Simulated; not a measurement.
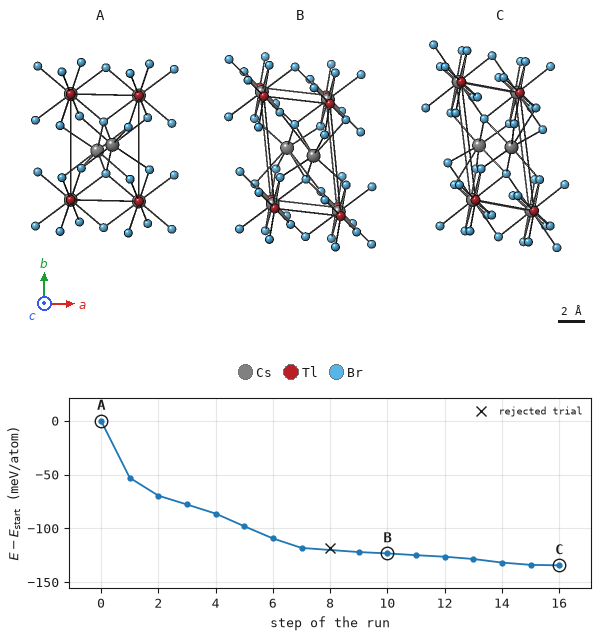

Frames of a relaxation of a crystal of Cs$_{3}$TlBr$_{6}$ (built on the Sm3AuO6-2 type type), marked on the history of the run. The picture is a ball-and-stick view of the cell of the calculation, seen along the c axis.

Computed with an electronic-structure code, DFT, PBEsol, plane waves, PAW. (plane-wave cutoff 420 eV; k-point mesh 4 × 4 × 2; occupations fermi dirac; smearing width 0.03 eV; no spin polarisation; cell and atoms relaxed; force threshold 0.01 eV/Å; at most 120 steps)

Question: Describe the path.

Answer: The run was cut off at its time limit before the relaxation converged, so the last structure is only a point on the way. The largest moves relative to the cell, 1.03 Å, are those of Br atoms. Largest moves by element: Br 1.03 Å, Cs 0.82 Å. Tl stays in place. Cell: a 5.530 → 4.799 Å (−13.2 %), b 8.360 → 9.392 Å (+12.3 %), c 10.511 → 9.996 Å (−4.9 %), α 90.7° → 91.0°, β 103.0° → 99.7°, γ 91.1° → 106.8°. Volume −10.4 %. Near-neighbour distances that change, for instance: Br–Cs 6.482 → 3.783 Å, Br–Cs 3.552 → 4.928 Å, Br–Br 4.236 → 3.246 Å, Br–Tl 2.969 → 2.707 Å. New bonds form: Br–Cs (6.48 → 3.78 Å). Bonds break: Br–Cs (3.55 → 4.93 Å). Bond angles that change, for instance: Cs–Br–Cs 106.6° → 155.7°, Br–Cs–Br 125.7° → 172.4°, Br–Cs–Br 72.8° → 105.2°. The space group stays P-1 (No. 2). The energy falls by 134 meV per atom in 15 accepted moves (16 points after the start). Largest force component: 0.7 eV/Å at the start, 0.33 eV/Å at the end. The pressure goes from −0.69 to −0.36 GPa. The line search rejected the trial step at point 8 of the run. The run took 5.8 min on 4 threads of Intel(R) Xeon(R) Processor @ 2.50GHz (Skylake/Cascade Lake), on a shared host, peak memory 1.2 GiB. From step 0 to 10: Br atoms move most (0.83 Å), volume −6.7 %, energy −123 meV per atom. From step 10 to 16: Cs atoms move most (0.47 Å), volume −3.9 %, energy −11.1 meV per atom.
